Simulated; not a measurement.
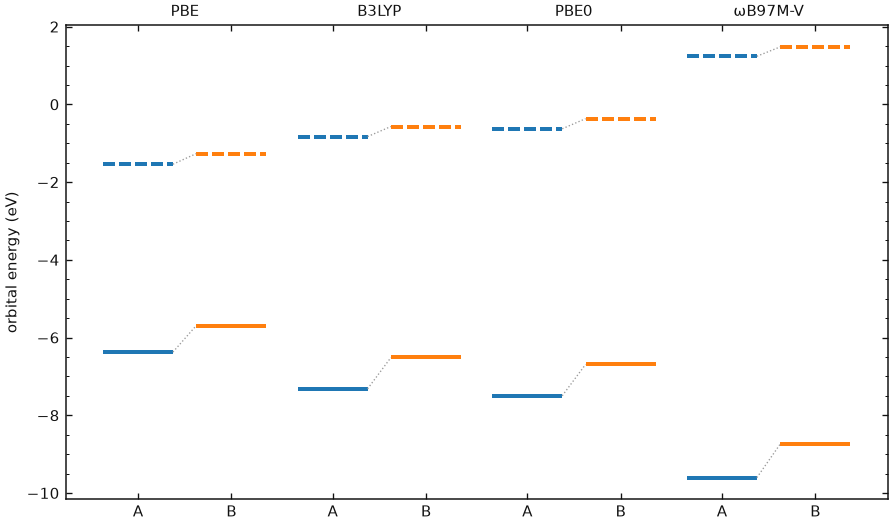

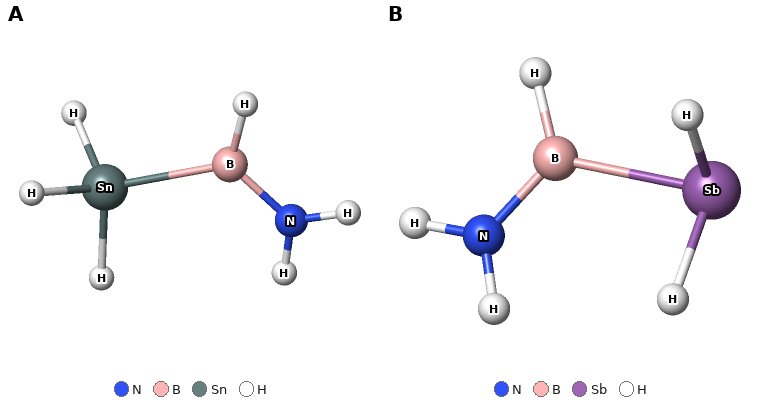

One change: A, BSnNH₆ (SMILES N[BH][SnH3]), becomes B, BSbNH₅ (SMILES N[BH][SbH2]). SnH₃ on B is replaced by SbH₂. HOMO (solid) and LUMO (dashed) computed in def2-TZVPP at PBE0-D4/def2-TZVP geometries, both minima by their frequencies, gas phase. Empty levels above zero depend strongly on the basis.

What does the change do to HOMO and LUMO?

Answer. PBE: the HOMO rises by 0.68 eV, the LUMO rises by 0.27 eV, and the separation goes from 4.83 to 4.42 eV. B3LYP: the HOMO rises by 0.81 eV, the LUMO rises by 0.26 eV, and the separation goes from 6.49 to 5.94 eV. PBE0: the HOMO rises by 0.81 eV, the LUMO rises by 0.26 eV, and the separation goes from 6.87 to 6.32 eV. ωB97M-V: the HOMO rises by 0.86 eV, the LUMO rises by 0.24 eV, and the separation goes from 10.84 to 10.22 eV.

Do the functionals agree on the effect?

Answer. They agree on the direction for both levels; the HOMO shift lies between 0.68 and 0.86 eV and the LUMO shift between 0.24 and 0.27 eV, while the separations themselves differ by up to 6.0 eV between functionals.

Known limits of this run: core potentials past krypton; spin-orbit coupling is left out, and with Sn and Sb it can shift these values.
